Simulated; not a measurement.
Ge2H6F2: several calculations on one system

### Relaxation

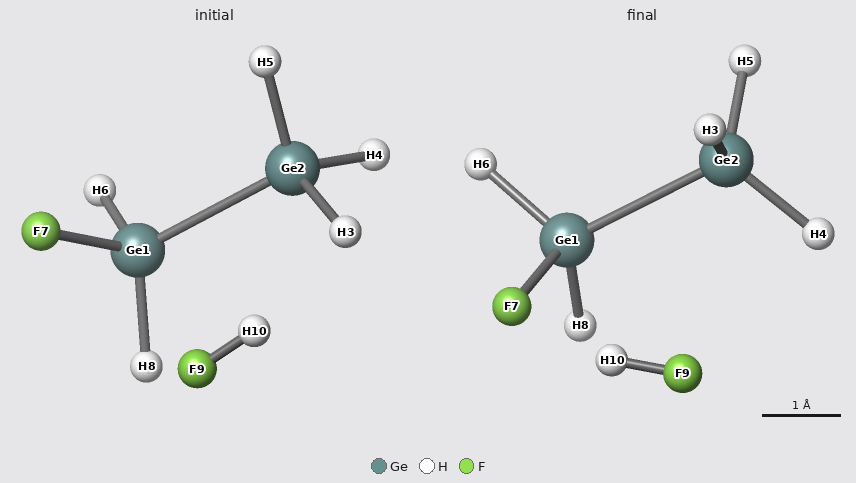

The structure of Ge$_{2}$H$_{6}$F$_{2}$ before (left) and after (right) a relaxation, at one scale.

Style: ball-and-stick. Shown from a free direction.

The run was meant to prepare an end point of a later path (reaction) calculation, from a guessed geometry; whether the relaxed structure still is that end point isn't judged here.

Level of theory: RKS BHLYP/def2-SVP.

Input
```yaml
crystal:
  periodic: [false, false, false]
  atoms:
    - { symbol: Ge, position_ang: [0.246212, -0.038992, 0.139805] }
    - { symbol: Ge, position_ang: [0.163296, 0.024845, 2.545924] }
    - { symbol: H, position_ang: [-1.242005, -0.253372, 3.11462] }
    - { symbol: H, position_ang: [1.095969, -1.03197, 3.144218] }
    - { symbol: H, position_ang: [0.587765, 1.408746, 3.039561] }
    - { symbol: H, position_ang: [1.706409, 0.043206, -0.32468] }
    - { symbol: F, position_ang: [-0.480057, 1.438901, -0.414004] }
    - { symbol: H, position_ang: [-0.463218, -1.214459, -0.519934] }
    - { symbol: F, position_ang: [-2.545853, -0.159833, 0.853887] }
    - { symbol: H, position_ang: [-2.474217, -0.100273, 1.767202] }
basis:
  gaussian: { orbitals: def2-SVP }
hamiltonian:
  xc: { name: BHLYP }
relax:
  f_tol: 0.03
  max_steps: 50
output:
  orbitals: {}
```

Launched with:
```bash
dft run input.yaml --threads 4 --pin off --max-ram 5120MiB --backend cpu --events-out ev --progress --plain --runs-dir out
```

What changed between the two?

H3 moves most after the best rigid fit: 1.58 Å. Largest moves by element: H 1.58 Å, F 1.14 Å, Ge 0.14 Å. Near-neighbour distances that change, for instance: Ge1–F7 1.737 → 1.780 Å, Ge1–Ge2 2.408 → 2.431 Å, Ge2–H3 1.541 → 1.526 Å, F9–H10 0.918 → 0.929 Å. Among the angles between lasting bonds that change: Ge2–Ge1–H6 109.5° → 115.3°, Ge1–Ge2–H3 113.3° → 108.3°, F7–Ge1–H8 108.9° → 104.0°. Among other motions, groups turn about Ge1–Ge2 by about 105°. After 25 accepted moves (32 points after the start) the energy has fallen by 10.6 kcal/mol. The largest force component goes from 0.26 to 0.0077 eV/Å. The line search rejected the trial steps at points 2, 7, 11, 24, 25, 28, 31 of the run, counted from 0. The run took 49 s on 4 threads of Intel(R) Xeon(R) 6975P-C (Granite Rapids), on a shared host, peak memory 0.37 GiB.

### Relaxation

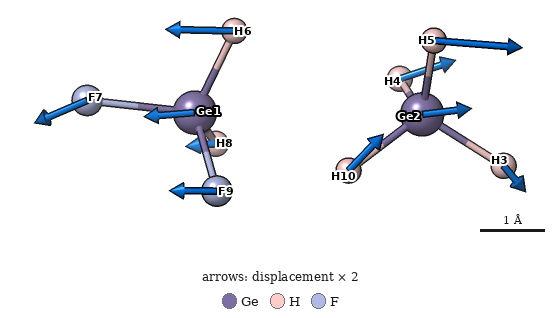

This is a relaxation of Ge$_{2}$H$_{6}$F$_{2}$. The starting structure is drawn; blue arrows show the displacements, 2 times their true length. The two geometries are superimposed by the best rigid fit.

The picture is a ball-and-stick view, seen face on.

The run was meant to prepare an end point of a later path (reaction) calculation, from a guessed geometry; whether the relaxed structure still is that end point isn't judged here.

The calculation used an electronic-structure code, RKS BHLYP/def2-SVP. Set-up: no spin polarisation; force threshold 0.03 eV/Å; at most 50 steps.

Question: Which element moves most?

Answer: Hydrogen: up to 0.71 Å, against 0.49 Å for fluorine.

Question: What did the optimiser do to the structure, and how much energy did it gain?

Answer: The largest move after the best rigid fit is that of H5, 0.71 Å. Largest moves by element: H 0.71 Å, F 0.49 Å, Ge 0.41 Å. Among the contacts that change: Ge1–F9 1.702 → 1.719 Å, Ge2–H10 1.543 → 1.531 Å. Over 11 geometry steps the energy falls by 0.133 eV. Largest force component: 0.7 eV/Å at the start, 0.007 eV/Å at the end. The forces were under the threshold at step 5 (counted from 0), but the run went on from there. The run took 20 s on 4 threads of Intel(R) Xeon(R) 6975P-C (Granite Rapids), on a shared host, peak memory 0.34 GiB.

### Path

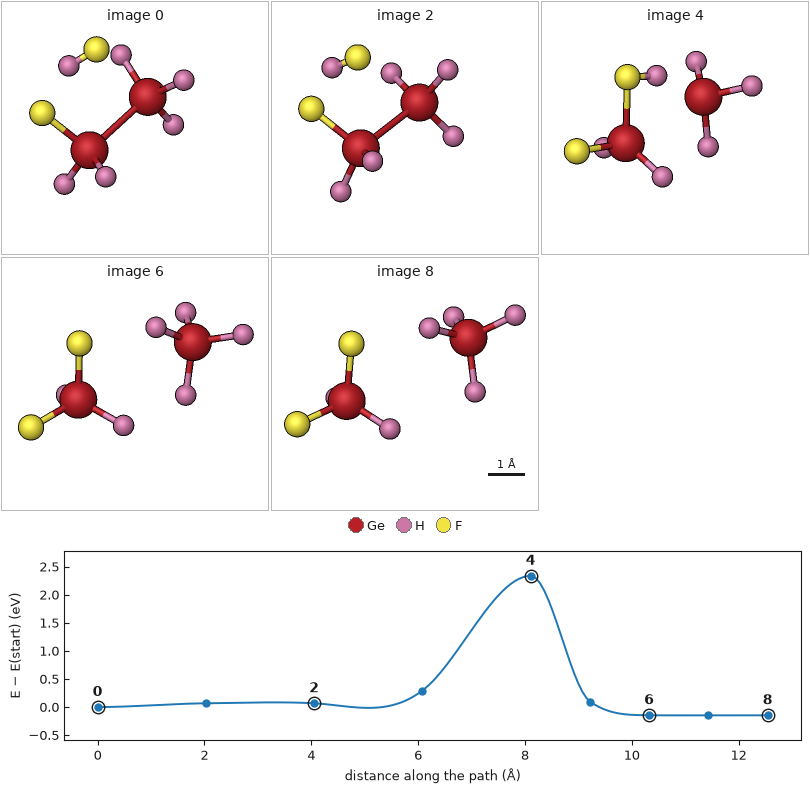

A nudged-elastic-band calculation for Ge2H6F2. Images are numbered from 0 (start) to 8 (end). A ball-and-stick model, seen from a free direction.

The calculation used RKS BHLYP/def2-SVP. Settings: 7 movable images; climbing image; force threshold 0.05 eV/Å; iteration limit 60; starting path through a guess of the saddle point.

### What happens along the path, and what is the barrier?

The highest point, image 4, lies 2.34 eV above the start and 2.48 eV above the end; the end is at −0.15 eV relative to the start. Breaking: F–H (0.93 → 2.83 Å), Ge–Ge (2.43 → 4.41 Å). Forming: F–Ge (3.17 → 1.72 Å), Ge–H (3.25 → 1.53 Å). The band is converged.
